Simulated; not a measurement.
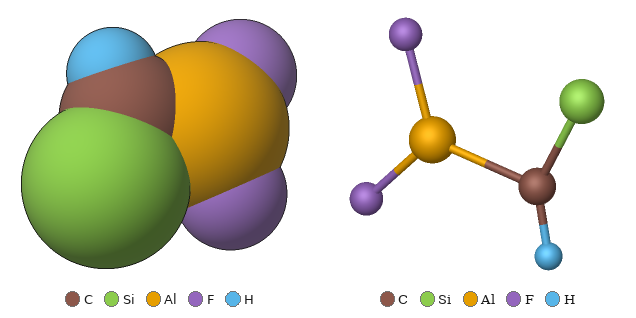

Two views of one molecule.

Computed geometry: PBE0-D4/def2-TZVP optimisation. No frequency run is at hand to confirm it as a minimum.

> Give the formula.

CHAlF₂Si, 6 atoms: 1 carbon, 1 hydrogen, 1 aluminium, 2 fluorine and 1 silicon.

> How many bonds of each kind are drawn?

2 Al–F, 1 C–Si, 1 C–Al, 1 C–H. Sticks follow a distance rule.

> How many sets of symmetry-equivalent atoms are there?

6: 1 C, 1 Si, 1 Al, 1 F, 1 F, 1 H.

The parts below concern this one geometry. Atoms keep their numbers from picture to picture.

## Geometry

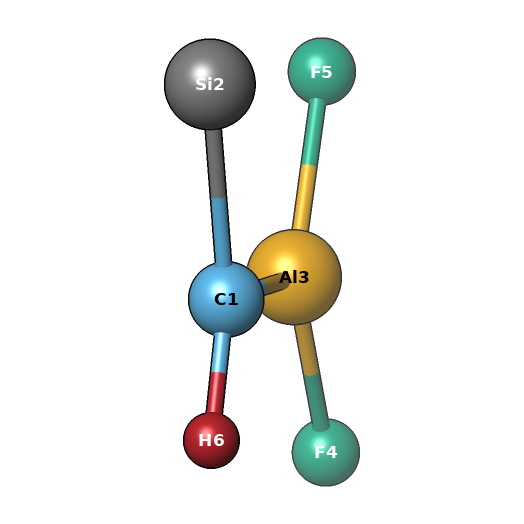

Al3 lies behind C1. The molecule seen a little off the C1–Al3 bond, C1 in front. Atoms fade into the background with distance from the viewer. No frequency run is at hand to confirm it as a minimum.

> What is the torsion angle Si2–C1–Al3–F4? The sign is positive where the front bond must turn clockwise to cover the back bond.

180°, antiperiplanar (anti).

## Electronic properties

No frequency run is at hand to confirm it as a minimum. Method: RKS PBE0-D4/def2-TZVPP.

What does the calculation give?

- HOMO energy (Kohn–Sham orbital): −7.53 eV
- LUMO energy (Kohn–Sham orbital): −2.60 eV
- HOMO–LUMO gap: 4.93 eV

## Dipole moment

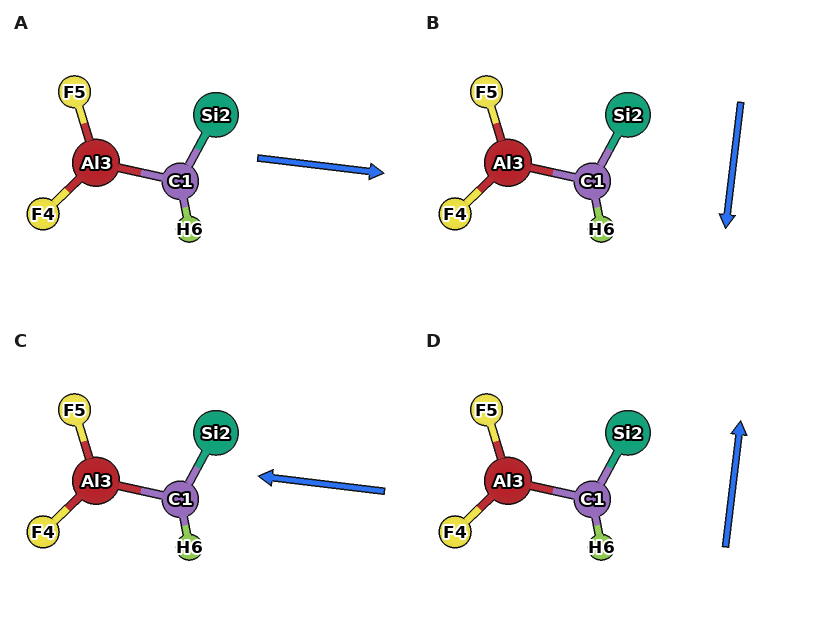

The same molecule four times, each with an arrow. No frequency run is at hand to confirm it as a minimum. Method: RKS PBE0-D4/def2-TZVP.

> Which arrow points along the dipole moment, from the negative to the positive end?

A. The dipole moment is 2.57 D; it points from the side of F4 to the side of Si2 (the outermost atoms at the two ends).

## Charges

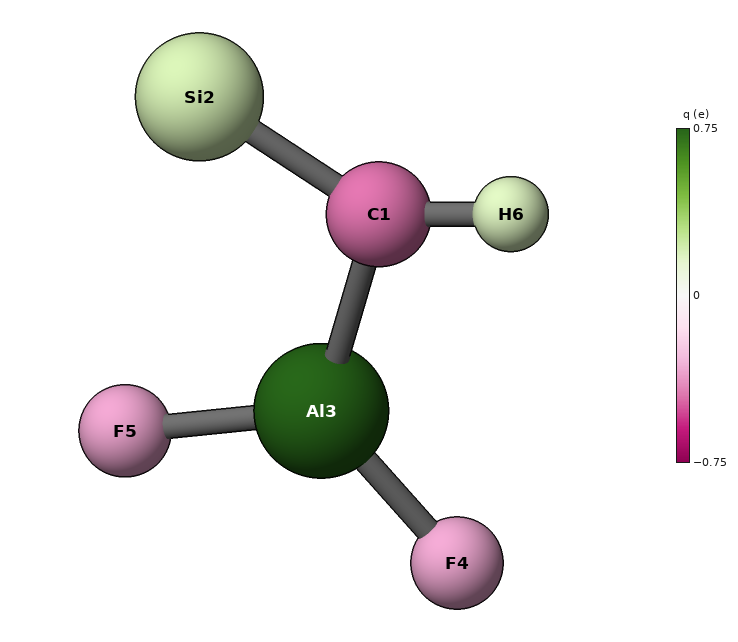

Atoms are coloured by their Mulliken charges. No frequency run is at hand to confirm it as a minimum. Method: RKS PBE0-D4/def2-TZVP.

Give the Mulliken charges atom by atom.

| atom | value (e) |
| --- | --- |
| C1 | −0.45 |
| Si2 | 0.21 |
| Al3 | 0.75 |
| F4 | −0.34 |
| F5 | −0.34 |
| H6 | 0.18 |

Mulliken values depend strongly on the basis set and can even reverse the polarity of a bond.

Wall times with 6 atoms in the input: PBE0-D4/def2-TZVPP, 3.2 s; PBE0-D4/def2-TZVP, 58 s. They ran on 2 threads of Arm Neoverse V2. Launch command: `dft run in.yaml --threads 2 --pin off --events-out ev --progress --plain --max-ram 4352MiB`. This isn't a like-for-like benchmark. The hosts were shared, so the times are rough. The program was a development build.
